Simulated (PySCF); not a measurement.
PH₄SeF: excited-state calculation

System: PH₄SeF, SMILES FP.[SeH2].
Method: TDDFT CAM-B3LYP/def2-TZVPD, vertical, gas phase, core orbitals frozen in the response (PySCF 2.14.0).

The geometry comes from this level: PBE0-D3(BJ)/def2-TZVPD.

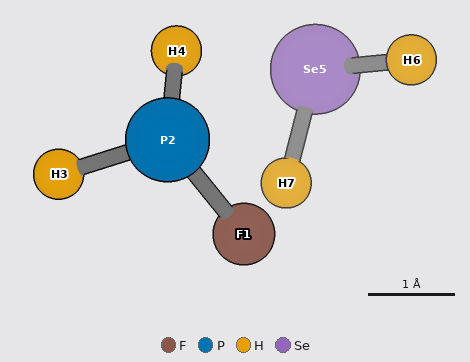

The structure as given in the input (ball-and-stick view, seen at a tilt; atoms are numbered from 1 in the order of the input). Bond lengths as drawn: F–P 1.61 Å, H–P 1.42 to 1.43 Å and H–Se 1.47 Å.

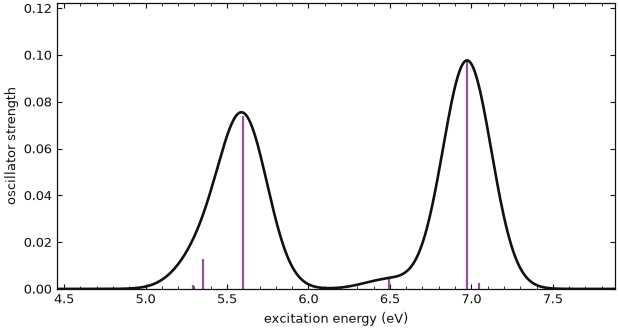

Computed excitations as sticks (degenerate states added up, dark ones marked on the axis), with a Gaussian envelope of 0.35 eV full width at half maximum, scaled to the tallest. Of the 6 states the lowest lies at 5.29 eV (f = 0.002); the strongest line is at 6.97 eV, or 178 nm (f = 0.098).

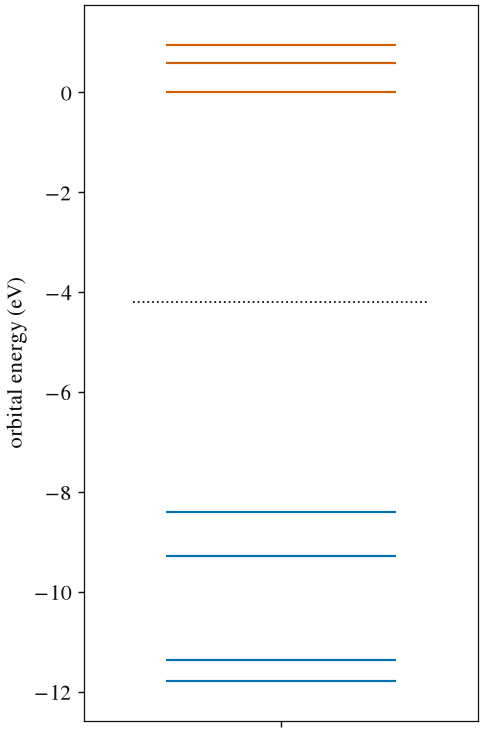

Orbital energies near the frontier; the dotted line parts filled from empty levels, and levels within 0.02 eV of each other stand side by side. Highest filled −8.41 eV, lowest empty 0.00 eV, 8.41 eV apart.

These pictures come from the run below.

Input:
```
{"job": {"kind": "uv", "xc": "CAM-B3LYP", "basis": "def2-TZVPD", "nstates": 6, "ntriplets": 2}, "charge": 0, "multiplicity": 1, "parts": [{"atoms": "0-3", "charge": 0, "multiplicity": 1}, {"atoms": "4-6", "charge": 0, "multiplicity": 1}]}
F      1.256101    -0.253924     0.110214
P     -0.252721    -0.119791     0.664364
H     -0.843436    -1.123890    -0.157122
H     -0.682780     0.913557    -0.217521
Se     1.148004     2.294373    -2.561461
H      1.741180     2.901116    -1.364630
H      1.669846     0.977022    -2.180823
```

The first line tells a small driver script what to run in PySCF; the rest is the geometry in Å.

Run as:
```bash
OMP_NUM_THREADS=1 python <driver script> task.json out
```

The program's output:
```
coarse grid: 28936 points
cycle   1  E = -2845.2684694449  dE = -9.820e-01  |g| = 5.893e-01  |ddm| = 1.810e+00
cycle   2  E = -2845.2453149832  dE =  2.315e-02  |g| = 7.476e-01  |ddm| = 6.151e-01
cycle   3  E = -2845.3213293633  dE = -7.601e-02  |g| = 8.892e-02  |ddm| = 3.220e-01
cycle   4  E = -2845.3224179609  dE = -1.089e-03  |g| = 1.154e-02  |ddm| = 5.269e-02
cycle   5  E = -2845.3224537251  dE = -3.576e-05  |g| = 2.487e-03  |ddm| = 1.362e-02
cycle   6  E = -2845.3224555967  dE = -1.872e-06  |g| = 9.172e-04  |ddm| = 3.335e-03
final grid: 58096 points
cycle   7  E = -2845.3224741086  dE = -1.814e-07  |g| = 8.243e-04  |ddm| = 1.660e-03
cycle   8  E = -2845.3224741350  dE = -2.637e-08  |g| = 7.919e-04  |ddm| = 9.667e-04
cycle   9  E = -2845.3224741960  dE = -6.102e-08  |g| = 5.088e-05  |ddm| = 4.307e-04
cycle  10  E = -2845.3224741967  dE = -6.826e-10  |g| = 2.844e-05  |ddm| = 4.963e-05
converged SCF energy = -2845.3224741967

Static polarisability (au): isotropic 60.113, principal 55.306 57.654 67.379

Singlet excitations
state   eV       nm        f      main configurations
  1   5.2942    234.2   0.00170   H->L+2 0.62, H->L+1 0.12, H->L+3 0.12
  2   5.3515    231.7   0.01259   H-1->L 0.65, H->L 0.22, H-1->L+1 0.08
  3   5.6009    221.4   0.07372   H->L+1 0.36, H->L 0.32, H-1->L 0.15
  4   6.4922    191.0   0.00422   H->L 0.42, H->L+1 0.39
  5   6.9721    177.8   0.09767   H-1->L+1 0.37, H-1->L+3 0.29, H->L+3 0.15
  6   7.0445    176.0   0.00246   H->L+4 0.85

Triplet excitations (Tamm-Dancoff, eV): 4.2621 4.8275

== part 1 alone, relaxed ==
coarse grid: 3952 points
cycle   1  E = -442.4067508293  dE = -3.322e-03  |g| = 5.111e-01  |ddm| = 1.335e+00
cycle   2  E = -442.3724949067  dE =  3.426e-02  |g| = 7.356e-01  |ddm| = 5.393e-01
cycle   3  E = -442.4491399067  dE = -7.665e-02  |g| = 3.504e-02  |ddm| = 2.921e-01
cycle   4  E = -442.4493332937  dE = -1.934e-04  |g| = 7.995e-03  |ddm| = 3.206e-02
cycle   5  E = -442.4493491243  dE = -1.583e-05  |g| = 1.678e-03  |ddm| = 1.016e-02
cycle   6  E = -442.4493499892  dE = -8.649e-07  |g| = 4.294e-04  |ddm| = 2.095e-03
final grid: 34280 points
cycle   7  E = -442.4483602528  dE = -5.109e-06  |g| = 1.212e-03  |ddm| = 1.385e-02
cycle   8  E = -442.4483601905  dE =  6.224e-08  |g| = 1.358e-03  |ddm| = 1.620e-03
cycle   9  E = -442.4483604292  dE = -2.386e-07  |g| = 1.836e-04  |ddm| = 5.439e-04
cycle  10  E = -442.4483604337  dE = -4.565e-09  |g| = 2.587e-05  |ddm| = 1.270e-04
cycle  11  E = -442.4483604339  dE = -2.222e-10  |g| = 6.209e-06  |ddm| = 5.226e-05
converged SCF energy = -442.4483604339

Static polarisability (au): isotropic 28.708, principal 26.842 29.188 30.094

Singlet excitations
state   eV       nm        f      main configurations
  1   5.4075    229.3   0.02612   H->L 0.96
  2   6.9944    177.3   0.11472   H->L+1 0.96
  3   7.3815    168.0   0.10387   H->L+2 0.77, H-1->L 0.20
  4   7.7729    159.5   0.05741   H-1->L 0.77, H->L+2 0.19
  5   8.9771    138.1   0.00352   H->L+4 0.94
  6   8.9852    138.0   0.03116   H->L+6 0.49, H->L+3 0.44

Triplet excitations (Tamm-Dancoff, eV): 4.2789 5.6438

== part 2 alone, relaxed ==
coarse grid: 12280 points
cycle   1  E = -2402.8594626492  dE = -9.835e-01  |g| = 3.010e-01  |ddm| = 1.212e+00
cycle   2  E = -2402.8691762470  dE = -9.714e-03  |g| = 1.818e-01  |ddm| = 2.714e-01
cycle   3  E = -2402.8728055633  dE = -3.629e-03  |g| = 8.779e-03  |ddm| = 9.454e-02
cycle   4  E = -2402.8728320901  dE = -2.653e-05  |g| = 4.592e-03  |ddm| = 1.283e-02
cycle   5  E = -2402.8728366873  dE = -4.597e-06  |g| = 1.622e-03  |ddm| = 5.334e-03
final grid: 23824 points
cycle   6  E = -2402.8728713505  dE = -3.759e-07  |g| = 1.417e-03  |ddm| = 2.247e-03
cycle   7  E = -2402.8728714474  dE = -9.695e-08  |g| = 1.343e-03  |ddm| = 1.656e-03
cycle   8  E = -2402.8728716504  dE = -2.030e-07  |g| = 5.679e-05  |ddm| = 7.380e-04
cycle   9  E = -2402.8728716516  dE = -1.188e-09  |g| = 1.238e-05  |ddm| = 5.778e-05
cycle  10  E = -2402.8728716517  dE = -1.442e-10  |g| = 3.884e-07  |ddm| = 2.797e-05
converged SCF energy = -2402.8728716517

Static polarisability (au): isotropic 31.472, principal 31.178 31.212 32.026

Singlet excitations
state   eV       nm        f      main configurations
  1   5.2640    235.5   0.00000   H->L+1 0.92
  2   5.5528    223.3   0.05208   H->L 0.97
  3   7.0766    175.2   0.00000   H->L+2 0.92
  4   7.1863    172.5   0.00153   H->L+3 0.98
  5   7.5162    165.0   0.00154   H->L+4 0.97
  6   7.9956    155.1   0.11926   H->L+5 0.72, H->L+6 0.25

Triplet excitations (Tamm-Dancoff, eV): 4.7911 5.1291
```

Results in brief:

| quantity | value |
| --- | --- |
| outcome | converged |
| total energy | −2845.322474 hartree |
| HOMO | −8.41 eV |
| LUMO | 0.00 eV |
| dipole moment | 1.03 D |
| mean polarisability | 60.11 a.u. |
| lowest singlet excitation | 5.29 eV |
| hardware | 1 CPU thread, shared host |
| wall time | 18 s |
| peak memory | 0.96 GiB |

Notes:

Spin–orbit coupling is left out, which matters for the heavy atoms.

Hardware: one thread of Arm Neoverse V2. The machine was shared with other jobs.
